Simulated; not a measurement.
**FH₅OSi₂: density, localisation and related maps**

Input file:

```
crystal:
  periodic: [false, false, false]
  atoms:
    - { symbol: Si, position_ang: [0.0, 0.0, 0.0] }
    - { symbol: Si, position_ang: [0.0, 0.0, 2.22] }
    - { symbol: H, position_ang: [-1.3148, -0.4067, 2.7074] }
    - { symbol: H, position_ang: [1.0096, -0.9353, 2.7074] }
    - { symbol: H, position_ang: [0.3052, 1.342, 2.7074] }
    - { symbol: H, position_ang: [1.3768, 0.0, -0.4862] }
    - { symbol: O, position_ang: [-0.7913, 1.3709, -0.5594] }
    - { symbol: H, position_ang: [-1.7491, 1.1401, -0.7818] }
    - { symbol: F, position_ang: [-0.7489, -1.2974, -0.5295] }
basis:
  gaussian: { orbitals: def2-SVP }
hamiltonian:
  xc: b3lyp
  dispersion: d4
relax:
  f_tol: 0.02
  max_steps: 40
output:
  orbitals: {}
```

Launched as:

```sh
dft run input.yaml --threads 2 --pin off --max-ram 3072MiB --backend cpu --events-out ev --progress --plain --runs-dir out
```

The fields are those of the relaxed geometry.

Theory: RKS B3LYP-D4/def2-SVP.

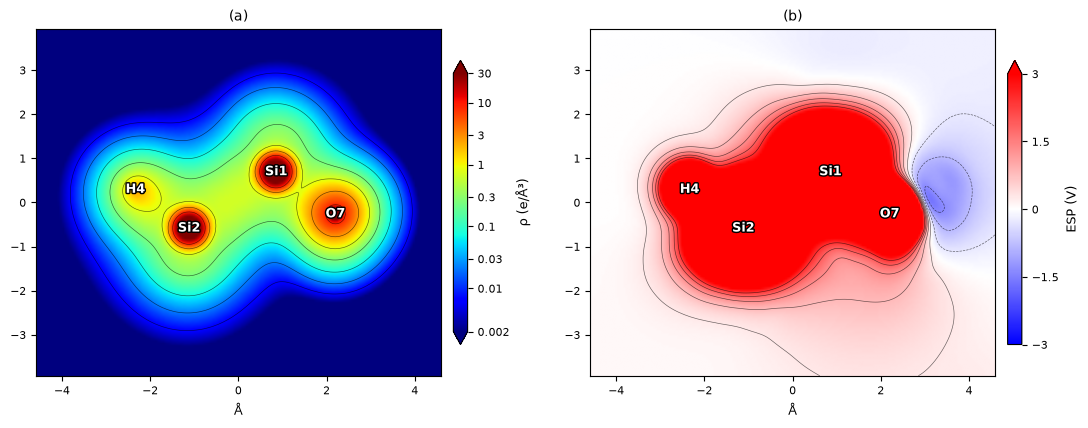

Figure 1. (a) electron density; (b) molecular electrostatic potential on the plane of atoms Si1, Si2 and H4.

What do the fields say about this system?

- The plane passes through Si, H and O nuclei.
- Si–O (1.66 Å): the density is about 1.1 e/Å³ at the midpoint.
- Si–Si (2.35 Å): ρ is about 0.67 e/Å³ halfway.
- Si–H (1.49 Å): ρ at the midpoint is about 0.76 e/Å³.
- In this plane, outside the dense part of the molecule, the potential is most negative (−1.5 V) near O7.

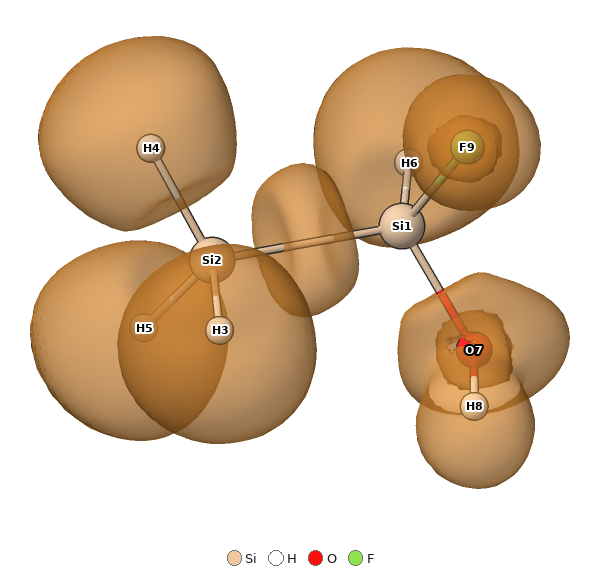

Figure 2. Isosurface of the ELF at 0.75 (orange), seen at a tilt. Core shells and regions of very low density are left out.

Identify the bonds, lone pairs and shells in this picture.

The surface consists of one region between bonded Si–Si atoms (shared pairs), four regions around hydrogen nuclei, one region wrapped around F (its lone pairs, merged into a ring or cap) and one joined region spread over several atoms (H, O), in which their bonds and any lone pairs are merged. Profiles from the grid: Si–F (1.63 Å): the ELF peaks at about 0.85 in the valence shell of F, 0.6 Å from its nucleus, and is about 0.45 at the midpoint. Si–O (1.66 Å): the ELF peaks at about 0.90 between the atoms: a shared but strongly polarised pair.

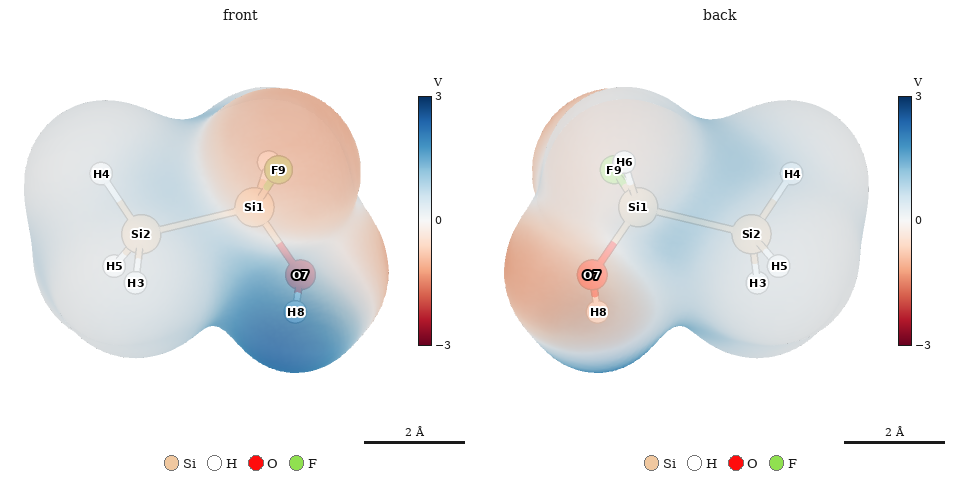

Figure 3. The molecular electrostatic potential painted on the density surface at 0.001 e/bohr³, seen from the front and from behind; red is negative and blue positive.

Which sites attract a positive test charge, and which a negative one?

A positive charge is drawn to the negative regions and a negative charge to the positive ones. The most negative region (about −1.1 V) lies over O7, the most positive (about +2.2 V) over H8. O7 is a likely acceptor of a hydrogen bond.

Cost: the B3LYP-D4/def2-SVP relaxation behind this (9 atoms in its input) took 26 s on 2 threads of AMD EPYC 7R43 (Zen 3), with a peak memory of 0.19 GiB. The host was shared with other jobs. The program was a development build.
